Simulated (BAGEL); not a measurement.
**[C2H4N3]+ (SMILES c1n[nH]c[nH+]1) at PBE0/cc-pVDZ (density fitting with qzvpp-jkfit)**

What is the energy change on altering one bond length of [C2H4N3]+ at PBE0/cc-pVDZ (density fitting with qzvpp-jkfit)? 

The results are computed with BAGEL 1.2.2.

**1. The molecule**

The species is [C2H4N3]+ (9 atoms), meant as a singlet with charge +1. As SMILES, `c1n[nH]c[nH+]1`. The coordinates come from a GFN2-xTB relaxation.

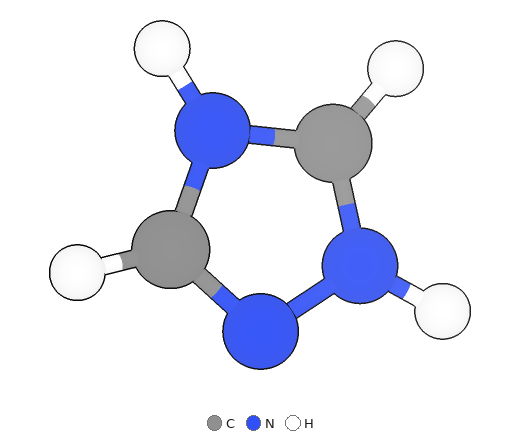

The structure, seen from a chosen angle (carbon grey, nitrogen blue, hydrogen white).

**2. The energy at PBE0/cc-pVDZ (density fitting with qzvpp-jkfit)**

calc.json

```json
{ "bagel": [

{
  "title": "molecule",
  "basis": "cc-pvdz.json",
  "df_basis": "qzvpp-jkfit",
  "angstrom": "true",
  "geometry": [
    { "atom": "C", "xyz": [      -0.139140,       1.115880,      -0.445260 ] },
    { "atom": "N", "xyz": [       0.935270,       0.527560,      -0.861940 ] },
    { "atom": "N", "xyz": [       0.943800,      -0.670420,      -0.291730 ] },
    { "atom": "C", "xyz": [      -0.118210,      -0.837920,       0.479500 ] },
    { "atom": "N", "xyz": [      -0.825550,       0.289800,       0.397650 ] },
    { "atom": "H", "xyz": [      -0.438690,       2.106710,      -0.726030 ] },
    { "atom": "H", "xyz": [       1.706380,      -1.315750,      -0.479090 ] },
    { "atom": "H", "xyz": [      -0.364160,      -1.709530,       1.058030 ] },
    { "atom": "H", "xyz": [      -1.699700,       0.493690,       0.868860 ] }
  ]
},

{
  "title": "ks",
  "xc_func": "pbe0",
  "charge": 1
},

{
  "title": "print",
  "file": "orbitals.molden",
  "orbitals": "true"
}

]}
```

The basis set cc-pVDZ is read from a file made from the Basis Set Exchange's data (not shown).

Launch:

```sh
BAGEL_NUM_THREADS=1 BAGEL calc.json > calc.out
```

Output:

```text
* using 1 threads per process

  ===============================================================
  ===============================================================

  *** Geometry ***

  { "atom" : "C", "xyz" : [     -0.262936,      2.108708,     -0.841419 ] },
  { "atom" : "N", "xyz" : [      1.767404,      0.996944,     -1.628831 ] },
  { "atom" : "N", "xyz" : [      1.783524,     -1.266910,     -0.551290 ] },
  { "atom" : "C", "xyz" : [     -0.223385,     -1.583439,      0.906124 ] },
  { "atom" : "N", "xyz" : [     -1.560063,      0.547643,      0.751450 ] },
  { "atom" : "H", "xyz" : [     -0.829004,      3.981105,     -1.371998 ] },
  { "atom" : "H", "xyz" : [      3.224591,     -2.486407,     -0.905349 ] },
  { "atom" : "H", "xyz" : [     -0.688163,     -3.230544,      1.999387 ] },
  { "atom" : "H", "xyz" : [     -3.211967,      0.932939,      1.641907 ] },

  Number of auxiliary basis functions:      453

  Since a DF basis is specified, we compute 2- and 3-index integrals:
    o Being stored without compression. Storage requirement is 0.029 GB

  Number of basis functions:       90
  Number of electrons      :       37

    * METHOD: MOLECULE                             0.22

  *** Kohn-Sham DFT ***

    * Removing 18227 points whose weight is below 1.00e-10
    * Grid points: 115927

  === Nuclear Repulsion ===
   176.4991413242

       - DIIS with orbital gradients will be used.

  === KS iteration (pbe0 / cc-pvdz.json) ===
      0       -212.66487501          0.12749061           0.38
      1       -200.81874161          0.21934799           0.37
      2       -213.18920278          0.15057300           0.37
      3       -225.57592846          0.15967405           0.37
      4       -241.31113128          0.05146333           0.37
      5       -238.40355123          0.08211012           0.37
      6       -241.45038945          0.04244744           0.36
      7       -241.82427019          0.03098865           0.38
      8       -242.25978994          0.01267155           0.37
      9       -242.33473459          0.00601304           0.37
     10       -242.35340284          0.00179377           0.38
     11       -242.35463302          0.00034575           0.37
     12       -242.35469847          0.00005695           0.37
     13       -242.35469977          0.00003171           0.37
     14       -242.35470029          0.00000842           0.37
     15       -242.35470032          0.00000459           0.36
     16       -242.35470033          0.00000091           0.36
     17       -242.35470033          0.00000071           0.35
     18       -242.35470033          0.00000017           0.36
     19       -242.35470033          0.00000006           0.36
     20       -242.35470033          0.00000005           0.37
     21       -242.35470033          0.00000001           0.37
     22       -242.35470033          0.00000001           0.37
    * SCF iteration converged.

    * Permanent dipole moment:
           (    0.832996,     0.687840,    -0.872100) a.u.

    * METHOD: KS                                   9.05

    * METHOD: PRINT                                0.01

  ===============================================================
```

Run time: 9.6 s. Hardware: 1 thread of Arm Neoverse V2, shared host; peak memory 0.47 GiB.

**3. The distorted shape**

dft.json

```json
{ "bagel": [

{
  "title": "molecule",
  "basis": "cc-pvdz.json",
  "df_basis": "qzvpp-jkfit",
  "angstrom": true,
  "geometry": [
    { "atom": "C", "xyz": [   -0.749180,    1.632124,   -0.295378 ] },
    { "atom": "N", "xyz": [    0.325230,    1.043804,   -0.712058 ] },
    { "atom": "N", "xyz": [    0.333760,   -0.154176,   -0.141848 ] },
    { "atom": "C", "xyz": [   -0.728250,   -0.321676,    0.629382 ] },
    { "atom": "N", "xyz": [   -1.435590,    0.806044,    0.547532 ] },
    { "atom": "H", "xyz": [   -1.048730,    2.622954,   -0.576148 ] },
    { "atom": "H", "xyz": [    1.706380,   -1.315750,   -0.479090 ] },
    { "atom": "H", "xyz": [   -0.974200,   -1.193286,    1.207912 ] },
    { "atom": "H", "xyz": [   -2.309740,    1.009934,    1.018742 ] }
  ]
},
{ "title": "ks", "xc_func": "pbe0", "charge": 1 },
{ "title": "print", "file": "orbitals.molden", "orbitals": true }

]}
```

The basis set cc-pVDZ is read from a file made from the Basis Set Exchange's data (not shown).

Launch:

```sh
BAGEL_NUM_THREADS=1 BAGEL dft.json > dft.out
```

Output:

```text
* using 1 threads per process

  ===============================================================
  ===============================================================

  *** Geometry ***

  { "atom" : "C", "xyz" : [     -1.415745,      3.084267,     -0.558184 ] },
  { "atom" : "N", "xyz" : [      0.614596,      1.972504,     -1.345595 ] },
  { "atom" : "N", "xyz" : [      0.630715,     -0.291350,     -0.268054 ] },
  { "atom" : "C", "xyz" : [     -1.376193,     -0.607880,      1.189360 ] },
  { "atom" : "N", "xyz" : [     -2.712872,      1.523202,      1.034686 ] },
  { "atom" : "H", "xyz" : [     -1.981812,      4.956665,     -1.088762 ] },
  { "atom" : "H", "xyz" : [      3.224591,     -2.486407,     -0.905349 ] },
  { "atom" : "H", "xyz" : [     -1.840971,     -2.254984,      2.282623 ] },
  { "atom" : "H", "xyz" : [     -4.364776,      1.908499,      1.925143 ] },

  Number of auxiliary basis functions:      453

  Since a DF basis is specified, we compute 2- and 3-index integrals:
    o Being stored without compression. Storage requirement is 0.029 GB

  Number of basis functions:       90
  Number of electrons      :       37

    * METHOD: MOLECULE                             0.22

  *** Kohn-Sham DFT ***

    * Removing 17441 points whose weight is below 1.00e-10
    * Grid points: 116713

  === Nuclear Repulsion ===
   173.4866734252

       - DIIS with orbital gradients will be used.

  === KS iteration (pbe0 / cc-pvdz.json) ===
      0       -212.69698043          0.12447389           0.39
      1       -200.46733347          0.21152554           0.37
      2       -212.96611198          0.14344437           0.37
      3       -224.86546490          0.16210293           0.37
      4       -240.74827218          0.05822511           0.37
      5       -237.92834939          0.08445883           0.37
      6       -240.97331394          0.05007302           0.37
      7       -241.36665092          0.03969786           0.38
      8       -241.92698885          0.02078407           0.38
      9       -242.17386923          0.00820859           0.39
     10       -242.20601482          0.00345768           0.39
     11       -242.21264654          0.00075838           0.39
     12       -242.21305257          0.00015345           0.39
     13       -242.21306160          0.00009368           0.39
     14       -242.21306629          0.00002761           0.39
     15       -242.21306687          0.00001128           0.39
     16       -242.21306695          0.00000497           0.39
     17       -242.21306697          0.00000150           0.39
     18       -242.21306697          0.00000063           0.39
     19       -242.21306697          0.00000043           0.39
     20       -242.21306697          0.00000019           0.39
     21       -242.21306697          0.00000015           0.39
     22       -242.21306697          0.00000004           0.39
     23       -242.21306697          0.00000002           0.39
     24       -242.21306697          0.00000001           0.39
    * SCF iteration converged.

    * Permanent dipole moment:
           (    0.223052,     1.116126,    -0.680138) a.u.

    * METHOD: KS                                  10.27

    * METHOD: PRINT                                0.01

  ===============================================================
```

It took 11 s on 1 thread of Arm Neoverse V2, shared host; peak memory 0.47 GiB.

**4. Results**

Level: PBE0/cc-pVDZ (density fitting with qzvpp-jkfit).

| quantity | value |
| --- | --- |
| first shape: total energy | -242.35470 Eh |
| first shape: HOMO energy | -14.24 eV |
| first shape: LUMO energy | -6.26 eV |
| first shape: HOMO–LUMO gap | 7.98 eV |
| distorted shape: total energy | -242.21307 Eh |
| distorted shape: HOMO energy | -13.75 eV |
| distorted shape: LUMO energy | -9.54 eV |
| distorted shape: HOMO–LUMO gap | 4.21 eV |
| energy change with the N3–H7 bond stretched from 1.016 to 1.830 Å | 3.854 eV |

What this shows: With the N3–H7 bond stretched from 1.016 to 1.830 Å the energy rises by 3.85 eV (89 kcal/mol). The first shape isn't relaxed at this level, so the change isn't measured from a minimum.
